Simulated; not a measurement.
**Simulated STM of Ni(322)**

Wanted: filled- and empty-state images of Ni(322).

Program: an electronic-structure code. Level of theory: plane-wave DFT, PBEsol, built-in PAW, in the first sound run; inputs show where later runs differ. Results are calculated unless marked as measured.

## 1. The starting structure

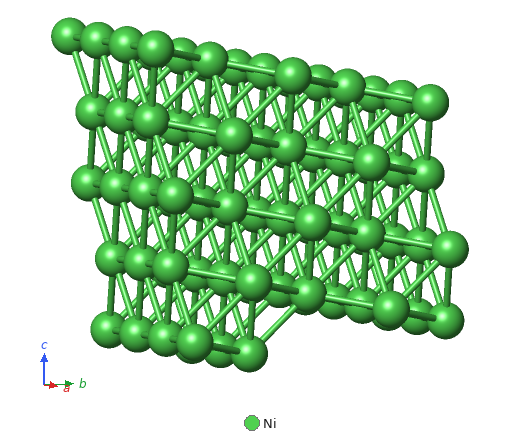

The cell as given, from the side, with the c axis up (nickel green). 3×1×1 cells are drawn. Some periodic images of atoms are drawn too.

The cell holds 22 atoms: 22 Ni. Its edges and angles: a = 2.489 Å, b = 10.262 Å, c = 25.964 Å, α = 90.0°, β = 90.0°, γ = 90.0°. Vacuum lies along c.

## 2. Relaxing the slab

The structure is relaxed first, because levels and dipoles at a surface follow the positions of the outer atoms.

Input file input.yaml:

```yaml
crystal:
  lattice:
    - [2.48901587, 0.0, 0.0]
    - [0.0, 10.26247533, 0.0]
    - [0.0, 0.0, 25.9641167013]
  atoms:
    - { symbol: Ni, position: [0.5, 0.38235294, 0.3273748958], spin: 0.7 }
    - { symbol: Ni, position: [0.0, 0.17647059, 0.3438153819], spin: 0.7 }
    - { symbol: Ni, position: [0.5, 0.97058824, 0.360255868], spin: 0.7 }
    - { symbol: Ni, position: [0.0, 0.76470588, 0.3766963542], spin: 0.7 }
    - { symbol: Ni, position: [0.5, 0.55882353, 0.3931368403], spin: 0.7 }
    - { symbol: Ni, position: [0.0, 0.35294118, 0.4095773264], spin: 0.7 }
    - { symbol: Ni, position: [0.5, 0.14705882, 0.4260178125], spin: 0.7 }
    - { symbol: Ni, position: [0.0, 0.94117647, 0.4424582986], spin: 0.7 }
    - { symbol: Ni, position: [0.5, 0.73529412, 0.4588987847], spin: 0.7 }
    - { symbol: Ni, position: [0.0, 0.52941176, 0.4753392708], spin: 0.7 }
    - { symbol: Ni, position: [0.5, 0.32352941, 0.4917797569], spin: 0.7 }
    - { symbol: Ni, position: [0.0, 0.11764706, 0.5082202431], spin: 0.7 }
    - { symbol: Ni, position: [0.5, 0.91176471, 0.5246607292], spin: 0.7 }
    - { symbol: Ni, position: [0.0, 0.70588235, 0.5411012153], spin: 0.7 }
    - { symbol: Ni, position: [0.5, 0.5, 0.5575417014], spin: 0.7 }
    - { symbol: Ni, position: [0.0, 0.29411765, 0.5739821875], spin: 0.7 }
    - { symbol: Ni, position: [0.5, 0.08823529, 0.5904226736], spin: 0.7 }
    - { symbol: Ni, position: [0.0, 0.88235294, 0.6068631597], spin: 0.7 }
    - { symbol: Ni, position: [0.5, 0.67647059, 0.6233036458], spin: 0.7 }
    - { symbol: Ni, position: [0.0, 0.47058824, 0.639744132], spin: 0.7 }
    - { symbol: Ni, position: [0.5, 0.26470588, 0.6561846181], spin: 0.7 }
    - { symbol: Ni, position: [0.0, 0.05882353, 0.6726251042], spin: 0.7 }
magnetization:
  spin_polarized: true
kpoints:
  mp_grid: { grid: [11, 3, 1] }
hamiltonian:
  xc: pbesol
scf:
  occupations: { method: fermi_dirac, width: 0.1 }
  convergence: { dr2_threshold: 1.0e-08 }
efield:
  axis: 3
  dipole_correction: true
  ramp_position: 0.97
  ramp_width: 0.06
relax:
  f_tol: 0.015
  max_steps: 90
  constraints: [{ sites: [0, 1, 2, 3, 4, 5, 6] }]
output:
  write_potential: true
  write_density: true
  volumetric_format: npy
```

Started as:

```
$ dft run input.yaml --threads 4 --pin off --max-ram 12288MiB --backend cpu --events-out ev --progress --plain --runs-dir out
```

Numbers of over 12 decimals in the logs are rounded to 6 here.

What it wrote:

```text
Engine: dft, aarch64-unknown-linux-gnu
Pseudopotentials: kind: paw
Pseudopotential: Ni, paw, valence charge 18, recommended cutoff 420 eV (normal), Ni.paw
Functional definition: PBEsol
  exchange = pbesol_x
  correlation = pbesol_c
Crystal: 22 atoms, lattice volume = 663.213 Å³
Basis set: ecut = 420 eV, 12917 PW (Γ), exchange–correlation on 36×144×360 points (8 copies of the dense FFT grid, shifted against one another)
Bands: 247, of which v1, the nominal top of the filled ones, is band 198 counted from 1 (197 counted from 0)
Symmetry: 2 space group operations
k-points: 12 of 33 (time reversal used)
Non-local potential: Ni, projectors of the file, l = 0: 3, l = 1: 2, l = 2: 3, l = 3: 1
PAW form: soft (Blöchl's): semilocal exchange-correlation on the pseudo side does not see the compensation charge
PAW frozen core: Ni, regenerated for the run's functional, and the local potential with it (the file was generated under x = pbe(κ = 0.804, μ = 0.219515), c = pbe(β = 0.066725))
PAW one-centre angular grid: Ni, 590 points (default); XC on 64 Gauss nodes
Initial density: superposition of atomic densities (neutral atoms: chi_scale 0, normalization atom)
Starting moments: Σ|m| = 15.4 μB on 22 of 22 sites
Initial wavefunctions: pseudopotential atomic-orbital guess
Functional: x = pbesol(κ = 0.804, μ = 0.123457), c = pbesol(β = 0.046)
SCF iter   1: F=—  HF=-127683.475891 eV  |F-HF|=—  |Δ(HF+E_count)|=         —  Δρ=3.55e-2 (↑1.29e-2 ↓3.55e-2)  dr2=2.08e1  dr2_m=1.43e0  M=16.397 μB ∫|m|=17.192 μB  β_m=1.00  ethr=3.10e-3  p=0.000 e·Å  D=1.86e-13 V/Å  ΔV_dip=-0.00 eV  dr2_dipole=4.59e-8  V_vac-E_F(+/−)=7.29/7.29 eV  ⟨swp⟩=8.4  Hψ=28076  notcnv=0  defer=484
Mixer restart at iter 1: flushing history
efield: sawtooth ramp at fractional position 0.9700 (set: `efield.ramp_position`, or a place that a band, a saddle search or an elastic batch's reference lends), width 0.0600; the density the first Hamiltonian is built on has a dipole p = 0.000 e·Å; the dipole correction subtracts the counter field D = 1.86e-13 V/Å, which shifts the + side's vacuum level by -0.00 eV against the − side's; the planar-averaged density in the ramp window peaks in size at 1.9e-6 e/Å³
preconditioner: auto → LDOS  [metal: Δε(μ)=0.004 eV  Ē_g=7.134 eV  σ=0.100 eV  W_gap=0.01  n_scr=140 (ndim 8)  ℏωp=21.4 eV  f_vac=0.581  D(μ)=43.26/eV (n_scr^D=472)]
spin=Collinear: LDOS preconditioning applied to the charge; magnetization (m = ρ↑ − ρ↓) channel mixes plain (no charge-response kernel on spin).
SCF iter   2: F=—  HF=-127683.291278 eV  |F-HF|=—  |Δ(HF+E_count)|=   1.85e-1  Δρ=1.55e-2 (↑1.55e-2 ↓1.26e-2)  dr2=3.93e0  dr2_m=2.56e-2  M=16.102 μB ∫|m|=17.556 μB  β_m=0.30  ethr=3.10e-3  p=-0.000 e·Å  D=-2.28e-5 V/Å  ΔV_dip=0.00 eV  dr2_dipole=9.89e-6  V_vac-E_F(+/−)=6.35/6.35 eV  ⟨swp⟩=2.4  Hψ=9936  notcnv=0  defer=577
density mixer auto → msr1: a metal under ldos (density of states about μ 3.87 of a free-electron gas's, 140 screened modes)
SCF iter   3: F=—  HF=-127690.211321 eV  |F-HF|=—  |Δ(HF+E_count)|=    6.92e0  Δρ=6.92e-3 (↑6.92e-3 ↓5.01e-3)  dr2=8.74e-1  dr2_m=3.41e-2  M=16.114 μB ∫|m|=17.600 μB  β_m=0.46  ethr=9.93e-4  p=-0.000 e·Å  D=-4.15e-5 V/Å  ΔV_dip=0.00 eV  dr2_dipole=1.57e-5  V_vac-E_F(+/−)=5.96/5.96 eV  ⟨swp⟩=2.8  Hψ=9987  notcnv=0  defer=583
SCF iter   4: F=—  HF=-127698.898375 eV  |F-HF|=—  |Δ(HF+E_count)|=    8.69e0  Δρ=6.56e-3 (↑5.45e-3 ↓6.56e-3)  dr2=6.08e-1  dr2_m=1.00e-2  M=15.662 μB ∫|m|=17.500 μB  β_m=0.73  ethr=2.21e-4  p=-0.000 e·Å  D=-6.39e-5 V/Å  ΔV_dip=0.00 eV  dr2_dipole=1.05e-4  V_vac-E_F(+/−)=5.33/5.33 eV  ⟨swp⟩=2.8  Hψ=11664  notcnv=0  defer=585
SCF iter   5: F=—  HF=-127701.300765 eV  |F-HF|=—  |Δ(HF+E_count)|=    2.40e0  Δρ=4.27e-3 (↑2.39e-3 ↓4.27e-3)  dr2=2.03e-1  dr2_m=1.07e-2  M=15.061 μB ∫|m|=17.086 μB  β_m=0.73  ethr=1.54e-4  p=0.001 e·Å  D=2.00e-4 V/Å  ΔV_dip=-0.01 eV  dr2_dipole=1.12e-4  V_vac-E_F(+/−)=5.05/5.06 eV  ⟨swp⟩=2.1  Hψ=10758  notcnv=0  defer=596
SCF iter   6: F=—  HF=-127701.318121 eV  |F-HF|=—  |Δ(HF+E_count)|=         —  Δρ=4.24e-3 (↑1.43e-3 ↓4.24e-3)  dr2=8.79e-2  dr2_m=3.44e-2  M=14.623 μB ∫|m|=16.614 μB  β_m=0.73  ethr=5.13e-5  p=-0.000 e·Å  D=-8.23e-5 V/Å  ΔV_dip=0.00 eV  dr2_dipole=2.93e-5  V_vac-E_F(+/−)=5.06/5.06 eV  ⟨swp⟩=2.0  Hψ=9518  notcnv=0  defer=621
SCF iter   7: F=—  HF=-127701.292546 eV  |F-HF|=—  |Δ(HF+E_count)|=   2.56e-2  Δρ=2.57e-3 (↑1.30e-3 ↓2.57e-3)  dr2=5.65e-2  dr2_m=3.63e-3  M=14.643 μB ∫|m|=16.605 μB  β_m=0.73  ethr=2.22e-5  p=0.000 e·Å  D=1.08e-4 V/Å  ΔV_dip=-0.00 eV  dr2_dipole=3.93e-5  V_vac-E_F(+/−)=5.02/5.02 eV  ⟨swp⟩=2.0  Hψ=8809  notcnv=0  defer=602
SCF iter   8: F=—  HF=-127701.311891 eV  |F-HF|=—  |Δ(HF+E_count)|=   1.93e-2  Δρ=1.35e-3 (↑1.13e-3 ↓1.35e-3)  dr2=2.47e-2  dr2_m=3.03e-4  M=14.607 μB ∫|m|=16.573 μB  β_m=0.57  ethr=1.43e-5  p=-0.001 e·Å  D=-1.86e-4 V/Å  ΔV_dip=0.00 eV  dr2_dipole=2.41e-4  V_vac-E_F(+/−)=4.99/4.98 eV  ⟨swp⟩=2.2  Hψ=10305  notcnv=0  defer=620
SCF iter   9: F=—  HF=-127701.304635 eV  |F-HF|=—  |Δ(HF+E_count)|=   7.26e-3  Δρ=2.74e-4 (↑2.00e-4 ↓2.74e-4)  dr2=9.49e-4  dr2_m=6.98e-5  M=14.593 μB ∫|m|=16.557 μB  β_m=0.56  ethr=6.25e-6  p=0.000 e·Å  D=3.56e-5 V/Å  ΔV_dip=-0.00 eV  dr2_dipole=5.95e-6  V_vac-E_F(+/−)=4.98/4.98 eV  ⟨swp⟩=2.4  Hψ=10757  notcnv=0  defer=616
SCF iter  10: F=—  HF=-127701.304965 eV  |F-HF|=—  |Δ(HF+E_count)|=   3.30e-4  Δρ=1.14e-4 (↑7.11e-5 ↓1.14e-4)  dr2=1.20e-4  dr2_m=2.45e-5  M=14.582 μB ∫|m|=16.551 μB  β_m=0.58  ethr=2.40e-7  p=-0.000 e·Å  D=-1.18e-5 V/Å  ΔV_dip=0.00 eV  dr2_dipole=3.59e-9  V_vac-E_F(+/−)=4.97/4.97 eV  ⟨swp⟩=2.7  Hψ=10681  notcnv=0  defer=617
SCF iter  11: F=—  HF=-127701.304940 eV  |F-HF|=—  |Δ(HF+E_count)|=   2.52e-5  Δρ=7.43e-5 (↑6.08e-5 ↓7.43e-5)  dr2=5.57e-5  dr2_m=7.63e-6  M=14.578 μB ∫|m|=16.550 μB  β_m=0.59  ethr=3.03e-8  p=0.000 e·Å  D=1.27e-5 V/Å  ΔV_dip=-0.00 eV  dr2_dipole=3.64e-7  V_vac-E_F(+/−)=4.97/4.97 eV  ⟨swp⟩=2.1  Hψ=10268  notcnv=0  defer=619
SCF iter  12: F=—  HF=-127701.304977 eV  |F-HF|=—  |Δ(HF+E_count)|=   3.72e-5  Δρ=2.60e-5 (↑2.55e-5 ↓2.60e-5)  dr2=7.49e-6  dr2_m=2.34e-6  M=14.580 μB ∫|m|=16.553 μB  β_m=0.53  ethr=1.41e-8  p=-0.000 e·Å  D=-4.39e-6 V/Å  ΔV_dip=0.00 eV  dr2_dipole=2.48e-7  V_vac-E_F(+/−)=4.96/4.96 eV  ⟨swp⟩=2.1  Hψ=9836  notcnv=0  defer=617
[...]
SCF iter  10: F=—  HF=-127701.596476 eV  |F-HF|=—  |Δ(HF+E_count)|=   6.98e-9  Δρ=1.12e-6 (↑1.12e-6 ↓1.12e-6)  dr2=8.74e-9  dr2_m=5.20e-9  M=14.409 μB ∫|m|=16.312 μB  β_m=0.58  ethr=3.95e-11  p=-0.007 e·Å  D=-1.83e-3 V/Å  ΔV_dip=0.05 eV  dr2_dipole=9.55e-10  V_vac-E_F(+/−)=5.00/4.95 eV  ⟨swp⟩=2.5  Hψ=10819  notcnv=0  defer=627
SCF iter  11: F=—  HF=-127701.596476 eV  |F-HF|=—  |Δ(HF+E_count)|=   1.34e-8  Δρ=6.51e-7 (↑4.89e-7 ↓6.51e-7)  dr2=5.10e-9  dr2_m=4.87e-10  M=14.409 μB ∫|m|=16.312 μB  β_m=0.49  ethr=2.21e-12  p=-0.007 e·Å  D=-1.83e-3 V/Å  ΔV_dip=0.05 eV  dr2_dipole=1.35e-10  V_vac-E_F(+/−)=5.00/4.95 eV  ⟨swp⟩=2.9  Hψ=12587  notcnv=0  defer=627
SCF iter  12: F=—  HF=-127701.596476 eV  |F-HF|=—  |Δ(HF+E_count)|=   2.17e-9  Δρ=2.28e-7 (↑2.28e-7 ↓1.63e-7)  dr2=2.75e-10  dr2_m=1.64e-10  M=14.409 μB ∫|m|=16.312 μB  β_m=0.57  ethr=1.29e-12  p=-0.007 e·Å  D=-1.83e-3 V/Å  ΔV_dip=0.05 eV  dr2_dipole=6.10e-13  V_vac-E_F(+/−)=5.00/4.95 eV  ⟨swp⟩=2.2  Hψ=9591  notcnv=0  defer=627
SCF iter  13: F=-127701.596476 eV  HF=-127701.596476 eV  |F-HF|=7.51e-9  |Δ(HF+E_count)|=   3.54e-9  Δρ=7.99e-7 (↑1.08e-7 ↓7.99e-7)  dr2=9.21e-9  dr2_m=7.83e-10  M=14.409 μB ∫|m|=16.312 μB  ethr=1.00e-12  p=-0.007 e·Å  D=-1.83e-3 V/Å  ΔV_dip=0.05 eV  dr2_dipole=1.19e-9  V_vac-E_F(+/−)=5.00/4.95 eV  ⟨swp⟩=6.5  Hψ=33131  notcnv=0
SCF 4 converged in 13 iterations: F = -127701.596476 eV  dr2 = 9.21e-9
relax step   4: F+E_penalty+E_count = -127701.59647637 eV  Δ(F+E_penalty+E_count) = -4.537e-4 eV  max|allowed force component| = 9.056e-3 eV/Å  Δτ_max = 0.0146 Å  (13 SCF iters, accepted)
NSCF: frozen V_eff on 12 k-points
the band table was solved once a step of the walk had ended and its energy, with any forces and stress, was formed, with the checks that follow a solve (26811 applications of the Hamiltonian). They found nothing against the state; the energy, forces and stress were not computed again (output.eigenvalues in the input reference)
WARN: The output density's exchange-correlation potential varies sharply where the density is thin. Do not read a vacuum level from v_tot or v_xc, or from such a field of the output density. On a cell that repeats whose density bears no net charge and no dipole along the vacuum's axis use v_es (v_loc + v_h of the components); under efield.dipole_correction with no amplitude use v_es + v_field, which holds any externa [...]
SCF converged after 13 iterations
Magnetization: 14.4089 μB (205.2044 up, 190.7956 down)
Absolute magnetization: 16.3282 μB (∫|ρ↑−ρ↓|, with the PAW one-centre terms)
Spin contamination: 0.1814 ħ² per cell (⟨S²⟩ above its minimum at these occupations)
Per-site moments (μB) at R_I (Å): [(0.756772, 1.026719), (0.723672, 1.026719), (0.710101, 1.006410), (0.707515, 1.003611), (0.686253, 1.002906), (0.665279, 1.000598), (0.681963, 0.995094), (0.700256, 1.006410), (0.672626, 1.003611), (0.672399, 1.002906), (0.655702, 1.000578), (0.653084, 0.995094), (0.676020, 1.003237), (0.673272, 0.997954), (0.695336, 0.995467), (0.683574, 0.993386), (0.667720, 0.969778), (0.683199, 1.013478), (0.701411, 0.997954), (0.701750, 0.995467), (0.713348, 0.993235), (0.741410, 0.969778)]
Free energy (F): -127701.596476 eV
Harris-Foulkes:  -127701.596476 eV  (|F-HF|=7.51e-9)
Internal energy: -127700.332634 eV  (E = F + TS)
E sigma→0 (E₀):  -127700.964555 eV
Entropy (-TS):   -1.263843 eV (-57.447 meV/atom)
Fermi energy:    3.355917 eV
Dipole field:    D = -0.001855 V/Å  (p = -0.006798 e·Å, saw-weighted, corrected)
Work function:   Φ+ = 5.0022 eV   Φ− = 4.9540 eV
Levels:          The Fermi level and band energies are counted from a zero that moves with the ramp; work functions are not
--- Per-component energies (eV) ---
  E_band       = -12051.293614
  E_kinetic    = 6207.216259
  E_local      = -1088634.615660  (includes V_loc(G=0)·N_el)
  E_nonlocal   = 14025.540078
  E_hartree    = 535138.200540
  E_xc         = -1844.636487
  E_vxc        = -2386.600533  (∫ρ·V_xc dr)
  E_paw        = -35101.894816  (= ΣΔE_a)
  E_vpaw       = -11539.198232  (= ΣTr[D̂ρ^β])
  E_aug_tail   = 0.011434  (compensation charges beyond the density's cutoff)
  E_efield     = 0.000006  (sawtooth field / dipole correction)
  E_vefield    = -0.067964  (∫n·V_field dr)
  E_ewald      = 442505.505658
  E_core_change = 4.340355  (= ΣΔE_core)
  E_smearing   = -1.263843  (= −TS)
  E_closure    = 0.000000  (closes the sum)
  Σ components = -127701.596476   (vs F -127701.596476, Δ=0.00e0)
--- Forces (eV/Å), atoms counted from 1 ---
  atom   1  Ni     0.00000000    -0.39867829     0.94251927
  atom   2  Ni     0.00000000     0.18229795     0.37706410
  atom   3  Ni     0.00000000     0.14439199     0.21621290
  atom   4  Ni     0.00000000     0.05131220     0.10705921
  atom   5  Ni     0.00000000    -0.03807968    -0.42820873
  atom   6  Ni     0.00000000     0.10369646    -0.67252874
  atom   7  Ni     0.00000000    -0.05052149    -0.53989119
  atom   8  Ni     0.00000000     0.00130556     0.00059767
  atom   9  Ni     0.00000000    -0.00171875     0.00109112
  atom  10  Ni     0.00000000     0.00102593    -0.00063272
  atom  11  Ni     0.00000000     0.00017053    -0.00089704
  atom  12  Ni     0.00000000     0.00139949     0.00004683
  atom  13  Ni     0.00000000    -0.00201554    -0.00239211
  atom  14  Ni     0.00000000     0.00571941     0.00265585
  atom  15  Ni     0.00000000    -0.00374429     0.00320257
  atom  16  Ni     0.00000000     0.00670969    -0.00081435
  atom  17  Ni     0.00000000    -0.00160092     0.00905587
  atom  18  Ni     0.00000000    -0.00609439    -0.00292993
  atom  19  Ni     0.00000000     0.00128370    -0.00149287
  atom  20  Ni     0.00000000     0.00132911    -0.00052050
  atom  21  Ni     0.00000000    -0.00451953    -0.00701815
  atom  22  Ni     0.00000000     0.00632182    -0.00213892
  max |Σ_I F_I| component: 4.01e-5 eV/Å
--- Band table (eV; the first three rows and the last of 24) ---
  k-point 0 ↑: bands = [... 194 lower, 2.6127, 2.6391, 2.6688, 2.6862, 2.7145, 2.7361, 2.7590, 2.7781, ... 45 higher]
  k-point 1 ↑: bands = [... 194 lower, 2.6268, 2.6419, 2.6450, 2.6573, 2.6873, 2.7237, 2.7283, 2.7595, ... 45 higher]
  k-point 2 ↑: bands = [... 194 lower, 2.5953, 2.6163, 2.6472, 2.6619, 2.6866, 2.7015, 2.7027, 2.7119, ... 45 higher]
  k-point 11 ↓: bands = [... 194 lower, 3.6519, 3.6719, 3.7286, 3.7580, 3.9635, 4.2202, 4.3934, 4.4518, ... 45 higher]
--- Relaxed structure (4 steps of the walk, 4 accepted, 0 SCFs on fresh bases) ---
  F+E_penalty+E_count = -127701.59647637 eV   max|allowed force component| = 9.056e-3 eV/Å
  atoms:
    - { symbol: Ni, position: [0.5, 0.382353, 0.327375] }
    - { symbol: Ni, position: [0.0, 0.176471, 0.343815] }
    - { symbol: Ni, position: [0.5, 0.970588, 0.360255868] }
    - { symbol: Ni, position: [0.0, 0.764706, 0.376696] }
    - { symbol: Ni, position: [0.5, 0.558824, 0.3931368403] }
    - { symbol: Ni, position: [0.0, 0.352941, 0.4095773264] }
    - { symbol: Ni, position: [0.5, 0.147059, 0.4260178125] }
    - { symbol: Ni, position: [0.0, 0.940786, 0.440216] }
    - { symbol: Ni, position: [0.5, 0.735454, 0.456381] }
    - { symbol: Ni, position: [0.0, 0.530252, 0.472783] }
    - { symbol: Ni, position: [0.5, 0.324541, 0.488980] }
    - { symbol: Ni, position: [0.0, 0.118284, 0.504794] }
    - { symbol: Ni, position: [0.5, 0.912763, 0.521353] }
    - { symbol: Ni, position: [0.0, 0.708879, 0.536814] }
    - { symbol: Ni, position: [0.5, 0.502935, 0.552663] }
    - { symbol: Ni, position: [0.0, 0.296686, 0.568410] }
    - { symbol: Ni, position: [0.5, 0.088952, 0.584000] }
    - { symbol: Ni, position: [0.0, 0.884278, 0.603112] }
    - { symbol: Ni, position: [0.5, 0.679145, 0.615849] }
    - { symbol: Ni, position: [0.0, 0.474714, 0.631511] }
    - { symbol: Ni, position: [0.5, 0.272418, 0.647235] }
    - { symbol: Ni, position: [0.0, 0.074431, 0.660605] }
```

It took 19 min on 4 threads of Arm Neoverse V2, shared host; peak memory 4.6 GiB.

Relaxation path:

```
step  energy less that of the first step (eV)  largest force component (eV/Å)
   1                                   0.0000                          0.9734
   2                                  -0.1948                          0.5848
   3                                  -0.2910                          0.0268
   4                                  -0.2915                          0.0091
```

The run keeps the 2 symmetry operations that it works with, so distortions that break them were not tested.

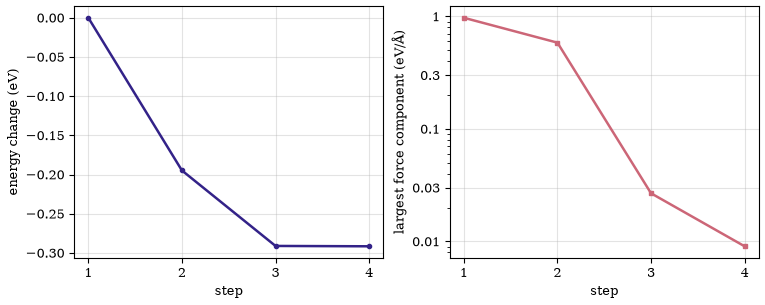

Energy and largest force along the relaxation.

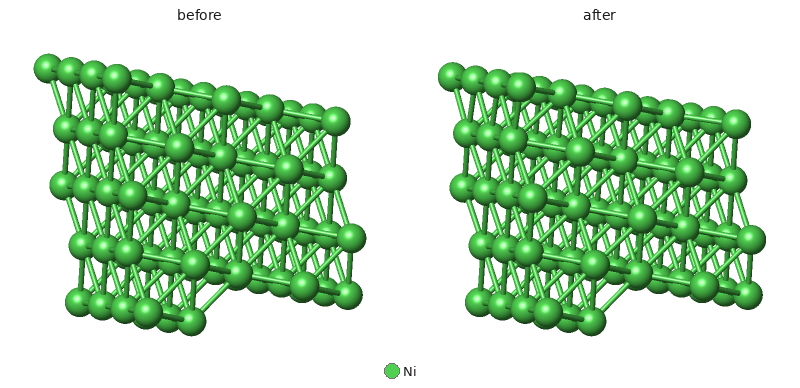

The structure before and after the relaxation, drawn at the same scale.

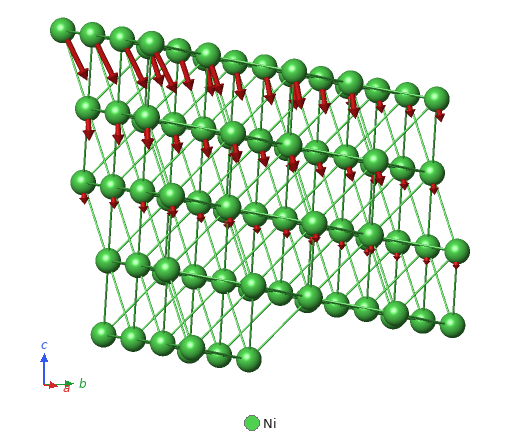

Displacements in the relaxation, exaggerated; the longest in the cell stands for 0.35 Å. 3×1×1 cells are drawn. Some periodic images of atoms are drawn too.

The atoms that moved most (Å):

```
atom     dx     dy      dz  length
Ni22  0.000  0.160  -0.312   0.351
Ni21  0.000  0.079  -0.232   0.245
Ni20  0.000  0.042  -0.214   0.218
Ni19  0.000  0.027  -0.194   0.195
Ni17  0.000  0.007  -0.167   0.167
Ni16  0.000  0.026  -0.145   0.147
Ni15  0.000  0.030  -0.127   0.130
Ni14  0.000  0.031  -0.111   0.115
```

This step gave:

```
energy at zero smearing        : -127700.9646 eV
total moment                   : 14.41 μB
work function, upper face      : 5.002 eV
work function, lower face      : 4.954 eV
dipole along the normal        : -0.006798 e·Å
step between the vacuum levels : 0.04816 eV
```

Site moment by atom:

```
atom  site moment (μB)
 Ni1             0.757
 Ni2             0.724
 Ni3             0.710
 Ni4             0.708
 Ni5             0.686
 Ni6             0.665
 Ni7             0.682
 Ni8             0.700
 Ni9             0.673
Ni10             0.672
Ni11             0.656
Ni12             0.653
Ni13             0.676
Ni14             0.673
Ni15             0.695
Ni16             0.684
Ni17             0.668
Ni18             0.683
Ni19             0.701
Ni20             0.702
Ni21             0.713
Ni22             0.741
```

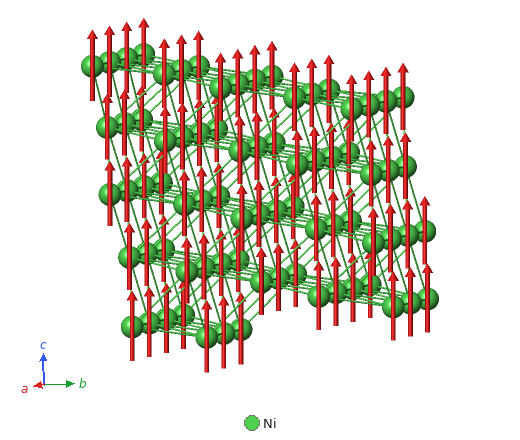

Site moment as arrows, the longest 0.757 μB. Up and down stand for the sign. Arrows give size and sign along the axis of quantisation, drawn up and down the page. 3×1×1 cells are drawn. Some periodic images of atoms are drawn too.

The relaxation took 4 steps and lowered the energy by 0.29 eV; the largest force on the free atoms ends at 0.0091 eV/Å.

The work function of the upper face is 5.00 eV.

(Part 1 of 3 ends here.)

[Logs are printed without paths, hosts, clocks, repeated set-up lines and the standing remarks that a program may print on its own settings, such as how far it seeks lower states.]

[Hosts, paths, dates, database ids (printed as entryN), source tags and the programs' standing remarks are cut or masked in the printed files.]
